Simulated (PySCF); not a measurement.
**C8H20O2Si: NMR shifts at several levels of theory**

Aim: compute the NMR shifts of C8H20O2Si (`CC(C)(C)[Si](O)(O)C(C)(C)C`) at several levels, and see how far they spread and what each costs.

Programs: PySCF 2.14.0, with density-fitted response routines of our own. Each step states its level of theory. These are calculated values for one molecule in the gas phase, unless marked as measured. Atoms are numbered from 0 throughout.

## Step 1: The molecule as given

31 atoms, charge 0, multiplicity 1; geometry from: GFN2-xTB.

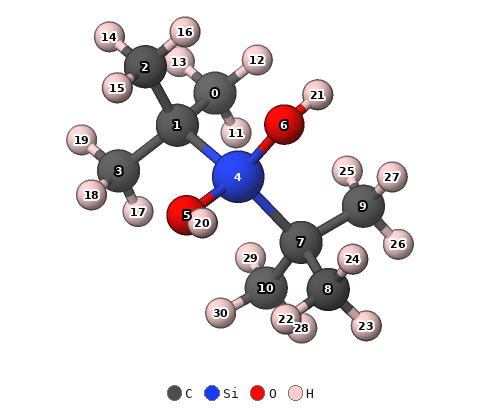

As it starts; carbon dark grey, silicon blue, oxygen red, hydrogen pink, atoms numbered.

## Step 2: Geometry optimisation at PBE0-D3(BJ)/def2-SVP

What the job is given:

```
{"job": {"xc": "PBE0", "basis": "def2-SVP", "d3": "d3bj", "grid": 1, "kind": "geom"}, "charge": 0, "multiplicity": 1}
C      1.413480    -1.078260    -1.756630
C      1.614560    -0.284420    -0.464050
C      2.641390    -1.024110     0.399110
C      2.192080     1.088100    -0.813760
Si    -0.001780    -0.113940     0.560270
O      0.382230     0.933200     1.747540
O     -0.343450    -1.511410     1.358330
C     -1.613950     0.443550    -0.341730
C     -2.625720     0.868710     0.728810
C     -2.233820    -0.703240    -1.147320
C     -1.384830     1.632230    -1.276550
H      0.737110    -0.561360    -2.433290
H      1.007500    -2.067320    -1.551270
H      2.366570    -1.207210    -2.269720
H      3.585080    -1.123130    -0.136290
H      2.823690    -0.477190     1.319700
H      2.288990    -2.019160     0.659490
H      1.530530     1.635290    -1.479110
H      2.329760     1.675920     0.088880
H      3.157940     0.977320    -1.306380
H     -0.035550     0.828820     2.599110
H     -0.569380    -2.295670     0.867990
H     -2.256610     1.728780     1.282000
H     -3.575270     1.141260     0.268880
H     -2.808040     0.058560     1.431710
H     -1.551240    -1.064560    -1.912600
H     -3.146190    -0.367050    -1.639920
H     -2.494170    -1.534820    -0.495240
H     -2.333790     1.987530    -1.678830
H     -0.748700     1.353490    -2.112970
H     -0.912240     2.451830    -0.741050
```

What it wrote:

```text
step   0  E = -755.87106429  max force = 0.027793
step   1  E = -755.87644048  max force = 0.006595
step   2  E = -755.87674454  max force = 0.002243
step   3  E = -755.87683822  max force = 0.000799
step   4  E = -755.87687806  max force = 0.000711
step   5  E = -755.87689729  max force = 0.000643
step   6  E = -755.87693330  max force = 0.000984
step   7  E = -755.87699588  max force = 0.001138
step   8  E = -755.87705462  max force = 0.001137
step   9  E = -755.87709549  max force = 0.000657
step  10  E = -755.87714462  max force = 0.000574
step  11  E = -755.87716913  max force = 0.000606
step  12  E = -755.87724218  max force = 0.001056
step  13  E = -755.87727050  max force = 0.000619
step  14  E = -755.87729682  max force = 0.000387
step  15  E = -755.87729855  max force = 0.000529
step  16  E = -755.87730172  max force = 0.000422
optimisation converged
```

It took 7.2 min on 8 threads of Arm Neoverse V1, shared host.

Along the way:

```tsv
step	energy from step 0 (eV)	largest force component (eV/Å)
0	0.0000	1.4292
1	-0.1463	0.3391
2	-0.1546	0.1153
3	-0.1571	0.0411
4	-0.1582	0.0366
5	-0.1587	0.0331
6	-0.1597	0.0506
7	-0.1614	0.0585
8	-0.1630	0.0585
9	-0.1641	0.0338
10	-0.1655	0.0295
11	-0.1661	0.0312
12	-0.1681	0.0543
13	-0.1689	0.0318
14	-0.1696	0.0199
15	-0.1696	0.0272
16	-0.1697	0.0217
```

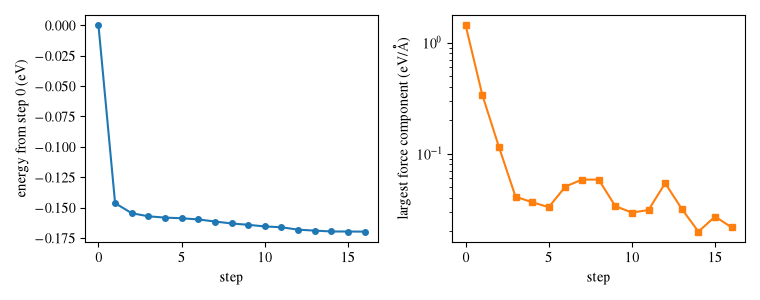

Energy and force, step by step.

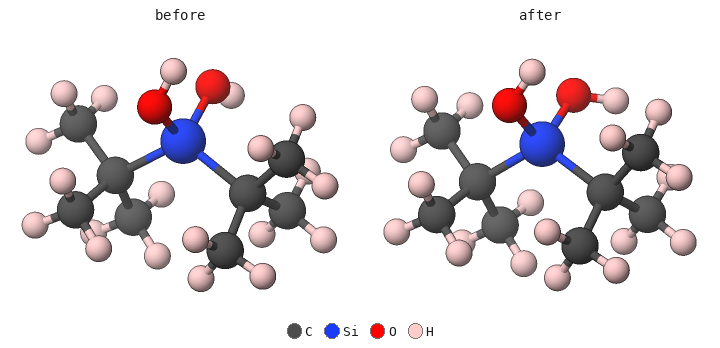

The geometry before (left) and after (right).

Close pairs (by a distance rule), those that changed most:

```tsv
bond	before (Å)	after (Å)	change (Å)
Si4–O5	1.629	1.672	+0.043
Si4–O6	1.645	1.679	+0.033
C1–Si4	1.921	1.890	-0.031
Si4–C7	1.930	1.911	-0.019
C8–H24	1.088	1.103	+0.015
C2–H14	1.089	1.104	+0.015
C9–H27	1.088	1.103	+0.015
C3–H19	1.090	1.105	+0.015
```

The end geometry stands in the next job.

```tsv
at the end point	value
point group (found at 0.08 Å tolerance)	C1
rotational constants (GHz, main isotopes)	1.272, 0.746, 0.698
dipole moment (D)	2.17
```

## Step 3: Nuclear shieldings: PBE0/pcSseg-1

What the job is given:

```
{"job": {"kind": "nmr", "xc": "PBE0", "basis": "pcSseg-1", "pop": false}, "charge": 0, "multiplicity": 1}
C      1.276902    -1.088502    -1.880952
C      1.597012    -0.342187    -0.582935
C      2.608975    -1.156141     0.236259
C      2.196047     1.033458    -0.893681
Si     0.059980    -0.195057     0.507195
O      0.553027     0.784309     1.769768
O     -0.294156    -1.714678     1.126143
C     -1.557172     0.490771    -0.244756
C     -2.477361     0.861671     0.925893
C     -2.256395    -0.555484    -1.119514
C     -1.277865     1.746851    -1.074979
H      0.595672    -0.517060    -2.531576
H      0.817157    -2.070520    -1.683795
H      2.202507    -1.266810    -2.456270
H      3.537790    -1.297306    -0.344351
H      2.869621    -0.640387     1.173299
H      2.212858    -2.149265     0.497518
H      1.535891     1.645653    -1.526177
H      2.398508     1.598881     0.028642
H      3.151630     0.914210    -1.434823
H      0.041802     0.698168     2.579429
H     -1.177322    -2.043742     0.941894
H     -2.039872     1.659549     1.545901
H     -3.450057     1.226644     0.551408
H     -2.683043    -0.002137     1.580874
H     -1.624329    -0.895405    -1.953594
H     -3.180810    -0.135016    -1.553564
H     -2.556612    -1.449121    -0.546381
H     -2.226507     2.206572    -1.405111
H     -0.693031     1.519844    -1.979637
H     -0.724667     2.503977    -0.497015
```

With the program's defaults for keys left out, this is: GIAO PBE0/pcSseg-1 NMR shielding, non-relativistic, gas phase.

What it wrote:

```text
coarse grid: 24888 points
cycle   1  E = -755.9007519385  dE =  9.377e-01  |g| = 1.061e+00  |ddm| = 4.696e+00
cycle   2  E = -755.7001780106  dE =  2.006e-01  |g| = 1.492e+00  |ddm| = 2.246e+00
cycle   3  E = -756.1208706737  dE = -4.207e-01  |g| = 1.259e-01  |ddm| = 1.498e+00
cycle   4  E = -756.1237911872  dE = -2.921e-03  |g| = 5.035e-02  |ddm| = 1.513e-01
cycle   5  E = -756.1244009068  dE = -6.097e-04  |g| = 8.689e-03  |ddm| = 5.192e-02
cycle   6  E = -756.1244154688  dE = -1.456e-05  |g| = 3.290e-03  |ddm| = 1.039e-02
cycle   7  E = -756.1244178403  dE = -2.372e-06  |g| = 4.752e-04  |ddm| = 2.707e-03
final grid: 231448 points
cycle   8  E = -756.2132972393  dE = -1.218e-04  |g| = 1.441e-02  |ddm| = 6.135e-02
cycle   9  E = -756.2132608885  dE =  3.635e-05  |g| = 1.932e-02  |ddm| = 2.928e-02
cycle  10  E = -756.2133470287  dE = -8.614e-05  |g| = 1.885e-03  |ddm| = 1.748e-02
cycle  11  E = -756.2133476836  dE = -6.549e-07  |g| = 4.273e-04  |ddm| = 1.833e-03
cycle  12  E = -756.2133477182  dE = -3.455e-08  |g| = 9.078e-05  |ddm| = 4.111e-04
cycle  13  E = -756.2133477195  dE = -1.352e-09  |g| = 4.263e-05  |ddm| = 1.185e-04
cycle  14  E = -756.2133477199  dE = -3.890e-10  |g| = 5.650e-06  |ddm| = 3.756e-05
converged SCF energy = -756.2133477199

GIAO shielding tensors (ppm)
atom      isotropic    diamagn.    paramagn.     s11        s22        s33       span
  0 C      157.095     249.569     -92.474    141.876    148.024    181.385     39.509
  1 C      163.325     251.743     -88.418    161.897    163.413    164.666      2.770
  2 C      157.041     247.483     -90.442    139.590    146.443    185.090     45.501
  3 C      157.146     248.273     -91.127    141.680    146.339    183.418     41.738
  4 Si     353.508     882.753    -529.245    333.867    344.066    382.589     48.722
  5 O      287.760     392.393    -104.633    258.956    297.640    306.686     47.730
  6 O      292.502     393.935    -101.432    267.090    296.821    313.596     46.506
  7 C      163.595     253.505     -89.910    162.479    163.373    164.933      2.453
  8 C      156.303     249.377     -93.074    140.381    144.101    184.428     44.047
  9 C      155.454     249.484     -94.030    140.931    143.671    181.759     40.827
 10 C      156.911     249.651     -92.740    141.987    148.675    180.071     38.084
 11 H       30.230      33.142      -2.913     25.285     30.078     35.327     10.042
 12 H       30.093      32.347      -2.254     26.108     28.842     35.330      9.221
 13 H       30.536      31.613      -1.077     26.599     28.011     36.998     10.399
 14 H       30.842      30.763       0.080     26.960     28.117     37.450     10.490
 15 H       29.808      30.495      -0.687     24.917     28.690     35.816     10.899
 16 H       29.681      30.705      -1.024     24.399     29.211     35.432     11.033
 17 H       30.138      32.575      -2.436     24.768     30.348     35.299     10.531
 18 H       29.675      31.558      -1.883     25.078     28.719     35.226     10.148
 19 H       30.628      31.333      -0.704     26.690     27.940     37.255     10.565
 20 H       30.217      33.422      -3.205     22.100     25.198     43.353     21.254
 21 H       29.871      35.574      -5.703     20.722     27.176     41.714     20.992
 22 H       30.077      32.062      -1.984     25.339     28.990     35.903     10.564
 23 H       30.704      31.518      -0.815     26.979     27.983     37.150     10.171
 24 H       30.483      32.199      -1.716     25.858     29.114     36.476     10.617
 25 H       29.937      32.900      -2.962     24.606     30.029     35.176     10.570
 26 H       30.517      31.832      -1.315     26.876     27.697     36.978     10.102
 27 H       30.717      33.306      -2.589     26.495     29.327     36.327      9.832
 28 H       30.604      32.085      -1.481     26.571     28.195     37.046     10.474
 29 H       30.079      33.315      -3.236     25.178     29.799     35.261     10.082
 30 H       29.914      32.560      -2.646     25.877     28.725     35.140      9.263
```

Run time: 68 s. Hardware: 8 threads of Arm Neoverse V1, shared host.

The references, computed at this level on geometries of the same kind, shield at (ppm): 1H TMS 31.27, 13C TMS 184.4, 29Si TMS 352.0, 17O H2O 334.6. Their shielding less the atom's gives the shift. The references are single molecules in the gas phase, so shifts against H2O, NH3, PH3, H3PO4 or CFCl3 are not on the usual liquid scales and can be off by tens of ppm. Atoms listed in one row are averaged.

```tsv
atoms	environment	σ (ppm)	δ (ppm)	δ scaled to CDCl3
C0, C2, C3, C8, C9, C10	methyl carbon	156.7	27.7	26.4
C1, C7	fully substituted sp3 carbon bonded to Si	163.5	20.9	19.8
H20, H21	hydrogen on an oxygen bonded to Si	30.04	1.22	–
H11, H12, H13, H14, H15 and 13 more	hydrogen on a methyl carbon	30.26	1.01	1.17
Si4	silicon bonded to 2 C, 2 O	353.5	-1.5	–
O5, O6	oxygen bonded to Si, H	290.1	44.4	–
```

The scaled column applies a straight-line fit of computed shieldings to shifts measured in CDCl3 (root-mean-square error 0.21 ppm for H, 2.0 ppm for C).

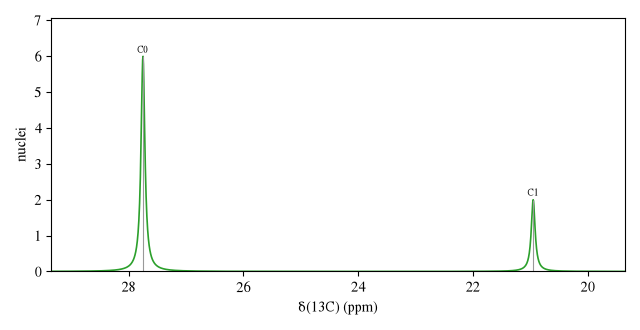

13C lines at the computed shifts, without couplings. Lines are broadened to a width of 0.08 ppm (Lorentzian).

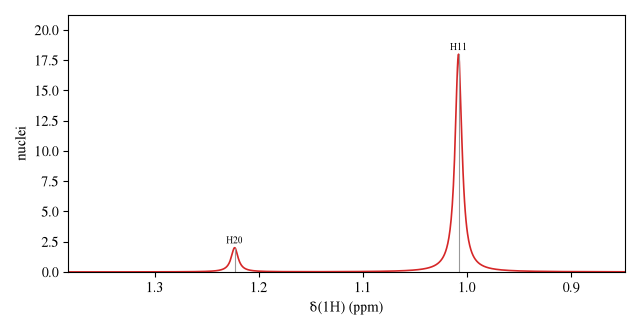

1H lines at the computed shifts, without couplings. Lines are broadened to a width of 0.01 ppm (Lorentzian).

## Step 4: Shielding tensors: PBE/pcSseg-1

Settings changed since step 3:

```diff
@@ -1,2 +1,2 @@
-{"job": {"kind": "nmr", "xc": "PBE0", "basis": "pcSseg-1", "pop": false}, "charge": 0, "multiplicity": 1}
+{"job": {"kind": "nmr", "xc": "PBE", "basis": "pcSseg-1", "pop": false}, "charge": 0, "multiplicity": 1}
 C      1.276902    -1.088502    -1.880952
```

Level: GIAO PBE/pcSseg-1 NMR shielding, non-relativistic, gas phase.

What it wrote:

```text
coarse grid: 24888 points
cycle   1  E = -755.6180469288  dE =  7.600e-01  |g| = 1.359e+00  |ddm| = 4.795e+00
cycle   2  E = -754.6713611314  dE =  9.467e-01  |g| = 2.508e+00  |ddm| = 4.011e+00
cycle   3  E = -755.9873401184  dE = -1.316e+00  |g| = 2.781e-01  |ddm| = 3.179e+00
cycle   4  E = -756.0014279120  dE = -1.409e-02  |g| = 1.181e-01  |ddm| = 3.741e-01
cycle   5  E = -756.0046907206  dE = -3.263e-03  |g| = 2.519e-02  |ddm| = 1.293e-01
cycle   6  E = -756.0048117020  dE = -1.210e-04  |g| = 1.125e-02  |ddm| = 3.449e-02
cycle   7  E = -756.0048402063  dE = -2.850e-05  |g| = 1.804e-03  |ddm| = 1.042e-02
cycle   8  E = -756.0048405527  dE = -3.464e-07  |g| = 1.279e-03  |ddm| = 2.744e-03
final grid: 231448 points
cycle   9  E = -756.1248262693  dE = -1.322e-04  |g| = 2.474e-02  |ddm| = 8.603e-02
cycle  10  E = -756.1244874905  dE =  3.388e-04  |g| = 4.527e-02  |ddm| = 6.305e-02
cycle  11  E = -756.1249701859  dE = -4.827e-04  |g| = 5.118e-03  |ddm| = 4.480e-02
cycle  12  E = -756.1249751914  dE = -5.006e-06  |g| = 9.223e-04  |ddm| = 5.129e-03
cycle  13  E = -756.1249753572  dE = -1.658e-07  |g| = 2.434e-04  |ddm| = 1.080e-03
cycle  14  E = -756.1249753669  dE = -9.680e-09  |g| = 1.112e-04  |ddm| = 2.970e-04
cycle  15  E = -756.1249753692  dE = -2.294e-09  |g| = 3.187e-05  |ddm| = 1.116e-04
cycle  16  E = -756.1249753694  dE = -1.755e-10  |g| = 8.946e-06  |ddm| = 3.258e-05
converged SCF energy = -756.1249753694

GIAO shielding tensors (ppm)
atom      isotropic    diamagn.    paramagn.     s11        s22        s33       span
  0 C      151.515     249.429     -97.914    135.315    141.812    177.417     42.102
  1 C      155.248     252.377     -97.129    153.093    155.018    157.632      4.539
  2 C      151.602     247.263     -95.661    132.946    140.587    181.274     48.328
  3 C      151.558     248.162     -96.604    135.051    140.086    179.538     44.486
  4 Si     336.924     884.316    -547.392    319.678    328.566    362.529     42.850
  5 O      279.536     391.514    -111.978    250.469    289.202    298.938     48.469
  6 O      284.545     393.257    -108.713    257.591    291.123    304.919     47.327
  7 C      155.672     254.221     -98.548    154.270    154.817    157.931      3.662
  8 C      150.725     249.181     -98.457    133.610    138.045    180.519     46.909
  9 C      149.692     249.435     -99.743    134.106    137.329    177.640     43.534
 10 C      151.457     249.532     -98.076    135.481    142.875    176.014     40.533
 11 H       30.055      33.378      -3.323     25.267     30.029     34.870      9.603
 12 H       29.937      32.549      -2.612     26.100     28.838     34.874      8.774
 13 H       30.479      31.329      -0.850     26.837     28.081     36.518      9.681
 14 H       30.806      30.493       0.313     27.273     28.141     37.005      9.732
 15 H       29.679      30.640      -0.961     24.968     28.685     35.385     10.417
 16 H       29.545      30.886      -1.340     24.454     29.192     34.990     10.535
 17 H       29.975      32.841      -2.866     24.803     30.302     34.821     10.018
 18 H       29.546      31.765      -2.218     25.131     28.716     34.792      9.661
 19 H       30.555      31.055      -0.499     26.901     27.978     36.788      9.887
 20 H       30.276      33.687      -3.410     22.510     25.498     42.821     20.312
 21 H       29.811      35.850      -6.040     20.959     27.361     41.111     20.152
 22 H       29.934      32.252      -2.318     25.366     28.982     35.456     10.090
 23 H       30.676      31.277      -0.602     27.323     28.013     36.690      9.367
 24 H       30.336      32.331      -1.995     25.904     29.079     36.026     10.122
 25 H       29.782      33.229      -3.447     24.677     29.983     34.686     10.010
 26 H       30.443      31.596      -1.153     27.114     27.709     36.507      9.393
 27 H       30.569      33.419      -2.850     26.513     29.335     35.859      9.347
 28 H       30.538      31.806      -1.269     26.790     28.243     36.581      9.791
 29 H       29.921      33.557      -3.636     25.168     29.779     34.815      9.647
 30 H       29.771      32.812      -3.041     25.885     28.747     34.682      8.797
```

It took 48 s on 8 threads of Arm Neoverse V1, shared host.

In short: δ C0 28.9, C1 24.6, Si4 -2.3, O5 52.6, H20 1.15, H11 1.06 ppm (means over like atoms).

## Step 5: Shielding tensors: wB97X-D/pcSseg-1

Settings changed since step 4:

```diff
@@ -1,2 +1,2 @@
-{"job": {"kind": "nmr", "xc": "PBE", "basis": "pcSseg-1", "pop": false}, "charge": 0, "multiplicity": 1}
+{"job": {"kind": "nmr", "xc": "wB97X-D", "basis": "pcSseg-1", "pop": false}, "charge": 0, "multiplicity": 1}
 C      1.276902    -1.088502    -1.880952
```

Method: GIAO wB97X-D/pcSseg-1 NMR shielding, non-relativistic, gas phase.

What it wrote:

```text
coarse grid: 24888 points
cycle   1  E = -756.4519622222  dE =  1.320e+00  |g| = 9.916e-01  |ddm| = 4.622e+00
cycle   2  E = -756.4257580054  dE =  2.620e-02  |g| = 1.122e+00  |ddm| = 1.613e+00
cycle   3  E = -756.6376172959  dE = -2.119e-01  |g| = 7.262e-02  |ddm| = 8.798e-01
cycle   4  E = -756.6386334503  dE = -1.016e-03  |g| = 3.680e-02  |ddm| = 9.839e-02
cycle   5  E = -756.6389753863  dE = -3.419e-04  |g| = 5.724e-03  |ddm| = 3.806e-02
cycle   6  E = -756.6389841566  dE = -8.770e-06  |g| = 1.816e-03  |ddm| = 8.899e-03
final grid: 231448 points
cycle   7  E = -756.7340185023  dE = -3.536e-04  |g| = 7.420e-03  |ddm| = 6.261e-02
cycle   8  E = -756.7340270943  dE = -8.592e-06  |g| = 5.970e-03  |ddm| = 1.509e-02
cycle   9  E = -756.7340351265  dE = -8.032e-06  |g| = 7.528e-04  |ddm| = 4.671e-03
cycle  10  E = -756.7340352875  dE = -1.610e-07  |g| = 5.053e-04  |ddm| = 1.674e-03
cycle  11  E = -756.7340353367  dE = -4.917e-08  |g| = 1.022e-04  |ddm| = 4.750e-04
cycle  12  E = -756.7340353394  dE = -2.729e-09  |g| = 3.491e-05  |ddm| = 1.654e-04
cycle  13  E = -756.7340353398  dE = -3.781e-10  |g| = 9.599e-06  |ddm| = 6.104e-05
converged SCF energy = -756.7340353398

GIAO shielding tensors (ppm)
atom      isotropic    diamagn.    paramagn.     s11        s22        s33       span
  0 C      157.306     249.515     -92.209    142.447    148.300    181.172     38.725
  1 C      164.651     251.589     -86.938    163.598    165.019    165.335      1.737
  2 C      157.150     247.392     -90.242    140.202    146.479    184.769     44.567
  3 C      157.359     248.206     -90.847    142.297    146.596    183.184     40.886
  4 Si     351.728     882.917    -531.189    331.026    341.561    382.598     51.572
  5 O      289.588     393.122    -103.534    260.429    299.721    308.613     48.184
  6 O      294.024     394.552    -100.528    268.859    297.613    315.600     46.741
  7 C      164.646     253.245     -88.599    163.598    164.779    165.561      1.963
  8 C      156.432     249.249     -92.818    140.964    144.200    184.132     43.168
  9 C      155.692     249.335     -93.643    141.431    144.038    181.608     40.177
 10 C      157.044     249.599     -92.555    142.542    148.752    179.839     37.297
 11 H       30.363      33.425      -3.062     25.456     30.201     35.433      9.977
 12 H       30.232      32.522      -2.290     26.283     28.956     35.457      9.173
 13 H       30.621      31.647      -1.026     26.652     28.111     37.099     10.447
 14 H       30.921      30.777       0.143     26.987     28.232     37.544     10.557
 15 H       29.938      30.624      -0.686     25.077     28.813     35.924     10.847
 16 H       29.813      30.851      -1.038     24.558     29.337     35.542     10.984
 17 H       30.275      32.824      -2.549     24.933     30.479     35.412     10.480
 18 H       29.808      31.709      -1.901     25.235     28.847     35.341     10.107
 19 H       30.722      31.360      -0.639     26.754     28.057     37.354     10.599
 20 H       30.300      33.503      -3.203     22.187     25.293     43.420     21.233
 21 H       29.983      35.746      -5.763     20.873     27.271     41.806     20.932
 22 H       30.207      32.201      -1.993     25.504     29.112     36.006     10.503
 23 H       30.777      31.526      -0.748     26.991     28.090     37.251     10.260
 24 H       30.615      32.334      -1.718     26.025     29.237     36.584     10.558
 25 H       30.070      33.116      -3.046     24.768     30.156     35.287     10.519
 26 H       30.610      31.858      -1.248     26.931     27.819     37.079     10.148
 27 H       30.843      33.466      -2.623     26.645     29.445     36.439      9.794
 28 H       30.691      32.129      -1.438     26.636     28.299     37.137     10.500
 29 H       30.208      33.584      -3.377     25.342     29.920     35.361     10.019
 30 H       30.050      32.739      -2.689     26.047     28.840     35.264      9.217
```

Run time: 83 s. Hardware: 8 threads of Arm Neoverse V1, shared host.

This run: δ C0 27.7, C1 19.9, Si4 1.2, O5 41.4, H20 1.24, H11 1.00 ppm (means over like atoms).

(Continued in part 2 of 2.)
